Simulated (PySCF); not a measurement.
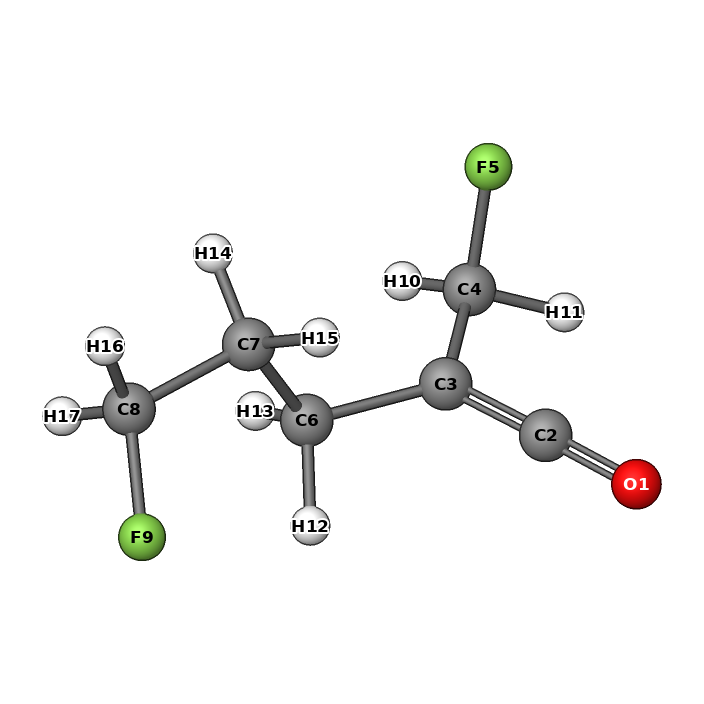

The questions are on isotropic NMR shieldings of the H atoms. Geometry: a frame of a GFN2-xTB molecular-dynamics simulation, not a minimum. Level of theory: GIAO PBE0/pcSseg-1 NMR shielding, non-relativistic, gas phase (PySCF 2.14.0).

List the isotropic NMR shieldings of the H atoms.

```tsv
atom	σ (ppm)
H10	26.70
H11	25.83
H12	27.61
H13	29.73
H14	31.04
H15	29.26
H16	26.36
H17	26.70
```

Time and hardware: the PBE0/pcSseg-1 NMR shielding run behind this (17 atoms in its input) took 82 s (wall time) on one thread (processor not recorded).
